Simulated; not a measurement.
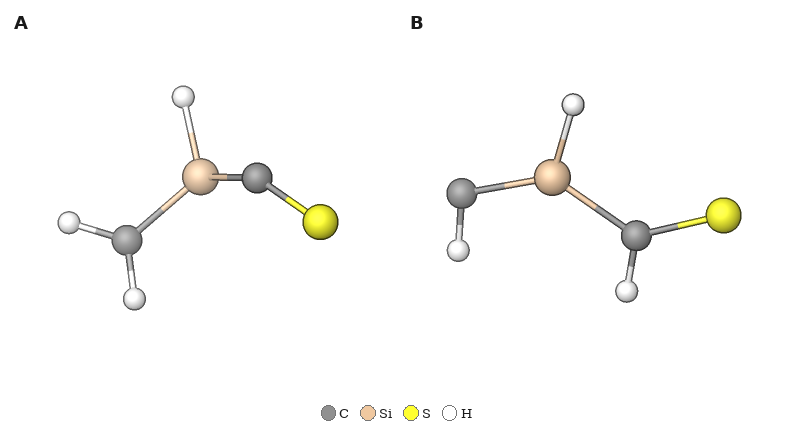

2 stationary structures of one formula. Charge −1, singlet. Geometries: PBE-D4/def2-SVPD. Electronic energies: PBE-D4/def2-SVPD, without zero-point energy. No frequency run is at hand to confirm each as a minimum. Each is one conformer, not always the lowest.

Which is lowest in energy, and by how much?

Answer. A is lowest (C1); B lies 0.384 eV above it.

Cost: of two timed runs behind this (inputs of 7 atoms), the shorter took 28 s of wall time and the longer 46 s, on 2 threads of Arm Neoverse V1. The hosts were shared, and the program was a development build.
